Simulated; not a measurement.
# Cd/MgO/TaN: the effect of an inserted layer

Aim: how does a layer inserted at one face change the conductance of Cd/MgO/TaN? The lower electrode is Cd hcp(0001), the upper one TaN rock salt(111); the barrier is MgO rock salt(111) (O and O faces). In the first transport cell, after relaxation, the nearest pair of electrode and barrier is Cd–O at 2.04 Å, along the normal, at the lower face and N–O at 3.13 Å, at a slant, too long for a bond, at the upper one. A gap without bonds adds to the barrier. Added layers are forced onto the same net, whatever their own spacing. All share a net of side 3.03 Å, which strains the lower electrode by +0.0 %, the upper one by -3.0 % and the barrier by +0.8 %, against typed lattice constants near PBE's. The first steps treat the bulk electrodes alone.

Method: PBE DFT, plane waves, PAW files, in the first sound run; inputs show where later runs differ.

## Step 1: The starting structure

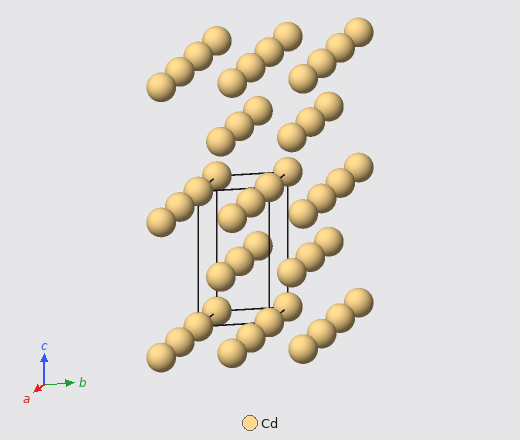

Start, viewed slightly off an axis; cadmium orange. 3×2×2 cells are drawn. Some periodic images of atoms are drawn too.

## Step 2: The strained electrode, 2 atoms, electrode Cd hcp(0001)

The electrode is held to the junction's net and relaxed along the normal; its spacing is used for the ideal lead layers.

Contents of input.yaml:

```yaml
crystal:
  lattice:
    - [3.03, 0.0, 0.0]
    - [-1.515, 2.6240569735, 0.0]
    - [0.0, 0.0, 5.7]
  atoms:
    - { symbol: Cd, position: [0.0, 0.0, 0.0] }
    - { symbol: Cd, position: [0.3333333333, 0.6666666667, 0.5] }
kpoints:
  mp_grid: { grid: [12, 12, 6] }
scf:
  occupations: { method: fermi_dirac, width: 0.1 }
  max_iter: 150
hamiltonian:
  xc: pbe
relax:
  f_tol: 0.01
  max_steps: 40
  cell: { fix: [a, b, angles] }
```

Launch:

```bash
$ dft run input.yaml --threads 4 --pin off --max-ram 10240MiB --backend cpu --events-out ev --progress --plain --runs-dir out
```

Numbers of over 12 decimals in the logs are rounded to 6 here.

What it wrote:

```text
Engine: dft, aarch64-unknown-linux-gnu
Pseudopotentials: kind: paw
Pseudopotential: Cd, paw, valence charge 20, recommended cutoff 420 eV (normal), Cd.paw
Functional definition: PBE
  parameter kappa = 0.804
  parameter beta = 0.066725
  exchange = pbe_x(kappa = kappa, mu = beta*pi^2/3)
  correlation = pbe_c(beta = beta)
Crystal: 2 atoms, lattice volume = 45.320 Å³
Basis set: ecut = 420 eV, 871 PW (Γ), exchange–correlation on 48×48×80 points (8 copies of the dense FFT grid, shifted against one another)
Bands: 24, of which v1, the nominal top of the filled ones, is band 20 counted from 1 (19 counted from 0)
Symmetry: 24 space group operations
Space group: P63/mmc (ITA 194), of the structure as read, at distance tolerance 3.6e-5 Å
k-points: 76 of 864
Non-local potential: Cd, projectors of the file, l = 0: 3, l = 1: 2, l = 2: 2, l = 3: 1
PAW form: soft (Blöchl's): semilocal exchange-correlation on the pseudo side does not see the compensation charge
PAW one-centre angular grid: Cd, 590 points (default); XC on 64 Gauss nodes
Initial density: superposition of atomic densities (neutral atoms: chi_scale 0, normalization atom), corrected by the library's trained network
Initial wavefunctions: pseudopotential atomic-orbital guess
Functional: x = pbe(κ = 0.804, μ = 0.219515), c = pbe(β = 0.066725)
SCF iter   1: F=—  HF=-16508.912560 eV  |F-HF|=—  |Δ(HF+E_count)|=         —  Δρ=7.33e-4  dr2=2.25e-4  ethr=1.77e-3  ⟨swp⟩=5.5  Hψ=6955  notcnv=0
preconditioner: auto → Kerker (q_TF=auto, 2.672 Å⁻¹)  [metal: Δε(μ)=0.084 eV  Ē_g=12.992 eV  σ=0.100 eV  W_gap=0.21  n_scr=22 (ndim 8)  ℏωp=27.0 eV  f_vac=0.000  D(μ)=0.64/eV (n_scr^D=2)]
SCF iter   2: F=—  HF=-16508.913091 eV  |F-HF|=—  |Δ(HF+E_count)|=   5.31e-4  Δρ=4.78e-4  dr2=1.06e-4  ethr=5.63e-7  ⟨swp⟩=2.8  Hψ=4066  notcnv=0
SCF iter   3: F=—  HF=-16508.913114 eV  |F-HF|=—  |Δ(HF+E_count)|=   2.30e-5  Δρ=7.90e-5  dr2=3.38e-6  ethr=2.65e-7  ⟨swp⟩=2.8  Hψ=2753  notcnv=0
SCF iter   4: F=—  HF=-16508.913130 eV  |F-HF|=—  |Δ(HF+E_count)|=   1.56e-5  Δρ=5.57e-5  dr2=7.48e-7  ethr=8.46e-9  ⟨swp⟩=2.0  Hψ=2838  notcnv=0
iter 5 did not close the SCF: its close was put off for the readings that it lacked (scf_convergence_deferred on its scf_iter line)
SCF iter   5: F=-16508.913130 eV  HF=-16508.913130 eV  |F-HF|=5.48e-8  |Δ(HF+E_count)|=   1.24e-7  Δρ=1.57e-5  dr2=5.26e-8  ethr=1.87e-9  ⟨swp⟩=2.1  Hψ=2858  notcnv=0
SCF iter   6: F=-16508.913130 eV  HF=-16508.913130 eV  |F-HF|=1.00e-9  |Δ(HF+E_count)|=   6.99e-8  Δρ=2.89e-6  dr2=2.79e-9  ethr=1.32e-10  ⟨swp⟩=2.0  Hψ=5688  notcnv=0
SCF 1 converged in 6 iterations: F = -16508.913130 eV  dr2 = 2.79e-9
  greatest PAW one-centre occupation: 1.000 electrons in one spin orbital (limit 2), on the Cd atom at site 1 (counted from 0), in its partial waves of l = 0
relax step   1: F+E_penalty+E_count = -16508.91312985 eV  Δ(F+E_penalty+E_count) = +0.000e0 eV  max|allowed force component| = 9.714e-17 eV/Å  Δτ_max = 0.0000 Å  P = +0.426 GPa  Ω = 45.320 Å³  fix = [a, b, alpha, beta, gamma]  reactions: a -0.209, b -0.209 GPa  (6 SCF iters, dr2 threshold 1.00e-7 eV, accepted)
Crystal: 2 atoms, lattice volume = 46.137 Å³
Basis set: ecut = 420 eV, 883 PW (Γ), exchange–correlation on 48×48×80 points (8 copies of the dense FFT grid, shifted against one another)
Initial density: handed on by an earlier stage of this run
Initial wavefunctions: those handed on with the density
iter 1 solved again at ethr=5.31e-7 eV; its pass at ethr=3.10e-3 eV (dr2=2.12e-4 eV) is discarded
SCF iter   1: F=—  HF=-16508.919051 eV  |F-HF|=—  |Δ(HF+E_count)|=         —  Δρ=6.23e-4  dr2=2.33e-4  ethr=5.31e-7  ⟨swp⟩=2.0  Hψ=10056  notcnv=0
preconditioner: auto → Kerker (q_TF=auto, 2.664 Å⁻¹)  [metal: Δε(μ)=0.079 eV  Ē_g=12.922 eV  σ=0.100 eV  W_gap=0.19  n_scr=22 (ndim 8)  ℏωp=26.8 eV  f_vac=0.000  D(μ)=0.57/eV (n_scr^D=2)]
SCF iter   2: F=—  HF=-16508.919013 eV  |F-HF|=—  |Δ(HF+E_count)|=   3.74e-5  Δρ=3.27e-4  dr2=7.92e-5  ethr=5.31e-7  ⟨swp⟩=2.2  Hψ=2598  notcnv=0
SCF iter   3: F=—  HF=-16508.918995 eV  |F-HF|=—  |Δ(HF+E_count)|=   1.78e-5  Δρ=1.29e-4  dr2=1.27e-5  ethr=1.98e-7  ⟨swp⟩=1.8  Hψ=2539  notcnv=0
SCF iter   4: F=—  HF=-16508.918994 eV  |F-HF|=—  |Δ(HF+E_count)|=   1.28e-6  Δρ=3.14e-5  dr2=4.55e-7  ethr=3.18e-8  ⟨swp⟩=2.0  Hψ=2712  notcnv=0
SCF iter   5: F=-16508.918994 eV  HF=-16508.918994 eV  |F-HF|=2.33e-10  |Δ(HF+E_count)|=   5.32e-8  Δρ=7.75e-6  dr2=1.99e-8  ethr=5.00e-10  ⟨swp⟩=4.0  Hψ=5906  notcnv=0
SCF 2 converged in 5 iterations: F = -16508.918994 eV  dr2 = 1.99e-8
relax step   2: F+E_penalty+E_count = -16508.91899403 eV  Δ(F+E_penalty+E_count) = -5.864e-3 eV  max|allowed force component| = 0.000e0 eV/Å  Δτ_max = 0.0000 Å  P = -0.242 GPa  Ω = 46.137 Å³  energy of the carried Pulay correction = -3.089e-4 eV  fix = [a, b, alpha, beta, gamma]  reactions: a -0.733, b -0.733 GPa  (5 SCF iters, dr2 threshold 2.00e-7 eV, accepted)
Crystal: 2 atoms, lattice volume = 46.771 Å³
Basis set: ecut = 420 eV, 919 PW (Γ), exchange–correlation on 48×48×80 points (8 copies of the dense FFT grid, shifted against one another)
iter 1 solved again at ethr=3.30e-7 eV; its pass at ethr=3.10e-3 eV (dr2=1.32e-4 eV) is discarded
SCF iter   1: F=—  HF=-16508.920344 eV  |F-HF|=—  |Δ(HF+E_count)|=         —  Δρ=4.50e-4  dr2=1.25e-4  ethr=3.30e-7  ⟨swp⟩=2.6  Hψ=9799  notcnv=0
preconditioner: auto → Kerker (q_TF=auto, 2.658 Å⁻¹)  [metal: Δε(μ)=0.058 eV  Ē_g=12.863 eV  σ=0.100 eV  W_gap=0.14  n_scr=22 (ndim 8)  ℏωp=26.6 eV  f_vac=0.000  D(μ)=0.52/eV (n_scr^D=2)]
SCF iter   2: F=—  HF=-16508.920314 eV  |F-HF|=—  |Δ(HF+E_count)|=   3.01e-5  Δρ=2.37e-4  dr2=4.36e-5  ethr=3.13e-7  ⟨swp⟩=2.0  Hψ=2602  notcnv=0
SCF iter   3: F=—  HF=-16508.920307 eV  |F-HF|=—  |Δ(HF+E_count)|=   7.12e-6  Δρ=9.35e-5  dr2=6.99e-6  ethr=1.09e-7  ⟨swp⟩=1.8  Hψ=2494  notcnv=0
SCF iter   4: F=—  HF=-16508.920306 eV  |F-HF|=—  |Δ(HF+E_count)|=   7.38e-7  Δρ=2.19e-5  dr2=2.28e-7  ethr=1.75e-8  ⟨swp⟩=2.0  Hψ=2713  notcnv=0
SCF iter   5: F=-16508.920306 eV  HF=-16508.920306 eV  |F-HF|=4.77e-10  |Δ(HF+E_count)|=   1.99e-8  Δρ=5.55e-6  dr2=1.05e-8  ethr=5.00e-10  ⟨swp⟩=3.9  Hψ=5629  notcnv=0
SCF 3 converged in 5 iterations: F = -16508.920306 eV  dr2 = 1.05e-8
relax step   3: F+E_penalty+E_count = -16508.92030590 eV  Δ(F+E_penalty+E_count) = -1.312e-3 eV  max|allowed force component| = 7.864e-17 eV/Å  Δτ_max = 0.0000 Å  P = -0.694 GPa  Ω = 46.771 Å³  energy of the carried Pulay correction = -5.428e-4 eV  fix = [a, b, alpha, beta, gamma]  reactions: a -1.062, b -1.062 GPa  (5 SCF iters, dr2 threshold 2.00e-7 eV, accepted)
Initial wavefunctions: pseudopotential atomic-orbital guess (no wavefunctions were taken with the density)
iter 1 solved again at ethr=4.37e-9 eV; its pass at ethr=3.10e-3 eV (dr2=1.75e-6 eV) is discarded
SCF iter   1: F=—  HF=-16508.920816 eV  |F-HF|=—  |Δ(HF+E_count)|=         —  Δρ=9.25e-5  dr2=6.81e-7  ethr=4.37e-9  ⟨swp⟩=3.5  Hψ=11960  notcnv=0
preconditioner: auto → Kerker (q_TF=auto, 2.658 Å⁻¹)  [metal: Δε(μ)=0.056 eV  Ē_g=12.856 eV  σ=0.100 eV  W_gap=0.14  n_scr=22 (ndim 8)  ℏωp=26.6 eV  f_vac=0.000  D(μ)=0.52/eV (n_scr^D=2)]
SCF iter   2: F=—  HF=-16508.920809 eV  |F-HF|=—  |Δ(HF+E_count)|=   7.14e-6  Δρ=4.61e-5  dr2=1.84e-7  ethr=1.70e-9  ⟨swp⟩=3.0  Hψ=4053  notcnv=0
SCF iter   3: F=—  HF=-16508.920809 eV  |F-HF|=—  |Δ(HF+E_count)|=   1.89e-7  Δρ=1.06e-5  dr2=1.32e-8  ethr=4.60e-10  ⟨swp⟩=2.8  Hψ=3174  notcnv=0
SCF iter   4: F=—  HF=-16508.920809 eV  |F-HF|=—  |Δ(HF+E_count)|=   8.08e-9  Δρ=1.07e-6  dr2=5.05e-10  ethr=3.29e-11  ⟨swp⟩=2.0  Hψ=2687  notcnv=0
SCF iter   5: F=—  HF=-16508.920809 eV  |F-HF|=—  |Δ(HF+E_count)|=  1.06e-10  Δρ=2.71e-7  dr2=5.70e-11  ethr=1.26e-12  ⟨swp⟩=2.6  Hψ=3219  notcnv=0
SCF iter   6: F=-16508.920809 eV  HF=-16508.920809 eV  |F-HF|=3.64e-12  |Δ(HF+E_count)|=  3.64e-12  Δρ=5.82e-8  dr2=1.53e-12  ethr=1.00e-12  ⟨swp⟩=5.0  Hψ=6607  notcnv=0
SCF 4 converged in 6 iterations: F = -16508.920809 eV  dr2 = 1.53e-12
relax step   4: F+E_penalty+E_count = -16508.92080904 eV  Δ(F+E_penalty+E_count) = -5.031e-4 eV  max|allowed force component| = 9.714e-17 eV/Å  Δτ_max = 0.0000 Å  P = -0.700 GPa  Ω = 46.771 Å³  fix = [a, b, alpha, beta, gamma]  reactions: a -1.066, b -1.066 GPa  stress off target by 3.04e-2 GPa on what of the cell is left free  SCF on the basis re-selected at this cell (its energy is not comparable with the rows above)  (6 SCF iters)
basis re-selected at this cell: Δ(F+E_penalty+E_count) = -5.031e-4 eV, ΔP = -0.006 GPa vs the last step (what re-selecting the basis moved, of the pressure what is left beyond the Pulay correction that the steps carried, after the strain that the cell walked since its last selection, with what the two solves' SCF thresholds leave and, on support functions, any second-order correction that the steps lacked; it is no m [...]
SCF converged after 6 iterations
Free energy (F): -16508.920809 eV
Harris-Foulkes:  -16508.920809 eV  (|F-HF|=3.64e-12)
Internal energy: -16508.903364 eV  (E = F + TS)
E sigma→0 (E₀):  -16508.912086 eV
Entropy (-TS):   -0.017446 eV (-8.723 meV/atom)
Fermi energy:    13.286457 eV
--- Per-component energies (eV) ---
  E_band       = -841.371432
  E_kinetic    = 1008.851299
  E_local      = -6157.772143  (includes V_loc(G=0)·N_el)
  E_nonlocal   = 64.160056
  E_hartree    = 2881.984060
  E_xc         = -353.812894
  E_vxc        = -443.727872  (∫ρ·V_xc dr)
  E_paw        = -8164.226524  (= ΣΔE_a)
  E_vpaw       = -1076.850863  (= ΣTr[D̂ρ^β])
  E_aug_tail   = 0.000025  (compensation charges beyond the density's cutoff)
  E_ewald      = -5788.087241
  E_smearing   = -0.017446  (= −TS)
  E_closure    = -0.000000  (closes the sum)
  Σ components = -16508.920809   (vs F -16508.920809, Δ=0.00e0)
--- Forces (eV/Å), atoms counted from 1 ---
  atom   1  Cd    -0.00000000     0.00000000     0.00000000
  atom   2  Cd    -0.00000000    -0.00000000     0.00000000
  max |Σ_I F_I| component: 2.78e-17 eV/Å
--- Stress (GPa, compression-positive) ---
       -1.065628      -0.000000       0.000000
       -0.000000      -1.065628       0.000000
        0.000000       0.000000       0.030363
  P = ⅓ Tr σ = -0.7003 GPa (-7.003 kbar)
--- Relaxed structure (3 steps of the walk, 3 accepted, 1 SCFs on fresh bases) ---
  F+E_penalty+E_count = -16508.92080904 eV   max|allowed force component| = 9.714e-17 eV/Å   (the final SCF, on the basis selected at the relaxed cell)
  cell:  # Å, volume = 46.7708 Å³
    - [3.030000, 0, 0.0]
    - [-1.515000, 2.624057, 0.0]
    - [0.0, 0.0, 5.882461]
  atoms:
    - { symbol: Cd, position: [9.251858539620026e-18, -5.0885221963063406e-17, 0.0] }
    - { symbol: Cd, position: [0.333333, 0.666667, 0.500000] }
```

Wall time 3.7 s (4 threads of Arm Neoverse V1, shared host); peak memory 0.3 GiB.

The steps of the relaxation:

```
step  energy less that of the first step (eV)  largest force component (eV/Å)  pressure (GPa)  volume (Å³)
   1                                   0.0000                          0.0000            0.43        45.32
   2                                  -0.0059                          0.0000           -0.24        46.14
   3                                  -0.0072                          0.0000           -0.69        46.77
  4*                                  -0.0077                          0.0000           -0.70        46.77
```

Relaxation steps marked * repeat the geometry before them on a plane-wave basis chosen anew for their cell, so energy and pressure can jump there.

Forces are held to the 24 operations that the run works with; a distortion that breaks them can't arise in this run.

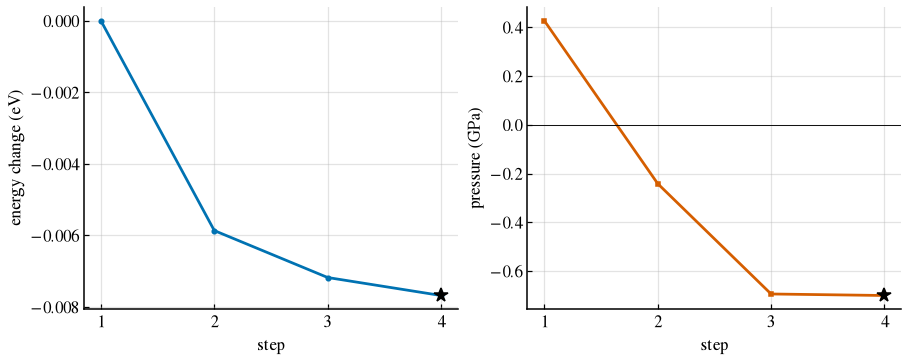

Energy and pressure along the relaxation. Stars mark steps on a basis chosen anew.

| conventional cell, symmetrised | before | after | change |
| --- | --- | --- | --- |
| a (Å) | 3.030 | 3.030 | +0.0 % |
| b (Å) | 3.030 | 3.030 | +0.0 % |
| c (Å) | 5.700 | 5.882 | +3.2 % |
| volume (Å³/atom) | 22.66 | 23.39 | +3.2 % |

Final coordinates:

```cif
data_structure
_symmetry_space_group_name_H-M 'P 1'
_symmetry_Int_Tables_number 1
_cell_length_a 3.0300
_cell_length_b 3.0300
_cell_length_c 5.8825
_cell_angle_alpha 90.000
_cell_angle_beta 90.000
_cell_angle_gamma 120.000
_cell_volume 46.77
loop_
_atom_site_label
_atom_site_type_symbol
_atom_site_fract_x
_atom_site_fract_y
_atom_site_fract_z
_atom_site_occupancy
Cd1 Cd 0.00000 0.00000 0.00000 1
Cd2 Cd 0.33333 0.66667 0.50000 1
```

This step gave:

* free energy: -16508.9208 eV
* Fermi energy: 13.29 eV
* pressure: -0.7003 GPa

[end of part 1 of 8]

[Logs are printed without paths, hosts, clocks, repeated set-up lines and the standing remarks that a program may print on its own settings, such as how far it seeks lower states.]

[Hosts, paths, dates, database ids (printed as entryN), source tags and the programs' standing remarks are cut or masked in the printed files.]
